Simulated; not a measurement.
# BH3 (borane): the energy, rung by rung

BH3 has 4 atoms, charge 0, and is taken as a singlet. SMILES: `B`. The coordinates come from a PBE0-D4/def2-TZVP relaxation.

```xyz
4

B     0.0139   -0.0151   -0.0051
H     0.9822    0.3817    0.5688
H    -0.2762   -1.1718    0.0430
H    -0.6644    0.7449   -0.6269
```

Each level gives the energy change with the B1–H2 bond stretched from 1.193 to 2.387 Å (eV). The values are calculated.

```json
{"level": "SVWN5/6-31G* (spherical functions) (restricted)", "kind": "LDA", "program": "unnamed code", "value (eV)": "3.72", "less FCI/6-31G*": "+0.21", "CPU time (all runs)": "0.78 s"}
{"level": "BLYP/6-31G* (spherical functions) (restricted)", "kind": "GGA", "program": "unnamed code", "value (eV)": "3.67", "less FCI/6-31G*": "+0.16", "CPU time (all runs)": "1.1 s"}
{"level": "r2SCAN/6-31G* (spherical functions) (restricted)", "kind": "meta-GGA", "program": "unnamed code", "value (eV)": "3.91", "less FCI/6-31G*": "+0.40", "CPU time (all runs)": "2.5 s"}
{"level": "B3LYP/6-31G* (spherical functions) (restricted)", "kind": "global hybrid", "program": "unnamed code", "value (eV)": "3.94", "less FCI/6-31G*": "+0.43", "CPU time (all runs)": "1.4 s"}
{"level": "HSE06/6-31G* (spherical functions) (restricted)", "kind": "range-separated hybrid", "program": "unnamed code", "value (eV)": "4.00", "less FCI/6-31G*": "+0.49", "CPU time (all runs)": "1.4 s"}
{"level": "B2PLYP/6-31G* (spherical functions) (restricted)", "kind": "double hybrid", "program": "unnamed code", "value (eV)": "4.03", "less FCI/6-31G*": "+0.52", "CPU time (all runs)": "1.5 s"}
{"level": "CCSD(T)/6-31G* (spherical functions) (restricted)", "kind": "coupled cluster or CI", "program": "unnamed code", "value (eV)": "3.52", "less FCI/6-31G*": "+0.01", "CPU time (all runs)": "0.33 s"}
{"level": "CCSDT(Q)/6-31G* (spherical functions) (restricted)", "kind": "coupled cluster or CI", "program": "unnamed code", "value (eV)": "3.51", "less FCI/6-31G*": "0.00", "CPU time (all runs)": "0.78 s"}
{"level": "FCI/3-21G", "kind": "exact in the basis", "program": "unnamed code", "value (eV)": "3.33", "less FCI/6-31G*": "-0.18", "CPU time (all runs)": "0.94 s"}
{"level": "FCI/6-31G* (spherical functions)", "kind": "exact in the basis", "program": "unnamed code", "value (eV)": "3.51", "less FCI/6-31G*": "0.00", "CPU time (all runs)": "5.7 s"}
```

FCI/6-31G* (spherical functions) is exact within its basis and frozen core, so for wave-function methods in that basis the difference is their error; functionals converge differently with the basis, so for them it is only a difference. The first shape isn't each level's own minimum. The values span 3.33 to 4.03 eV. High-level rows in very small sets aren't better than simpler rows in larger ones. Times are those of the runs behind each value, whatever else they computed, on shared processors: orders of magnitude only.

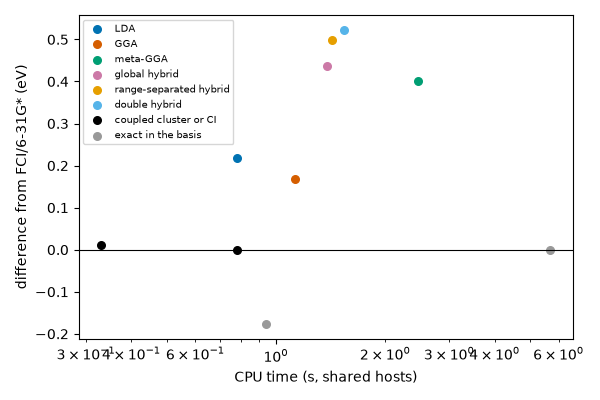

Difference from FCI/6-31G* against processor time, one point a level.

Hardware used for the timed run behind this: one thread of Arm Neoverse V1. The host was shared, and the program was a development build.
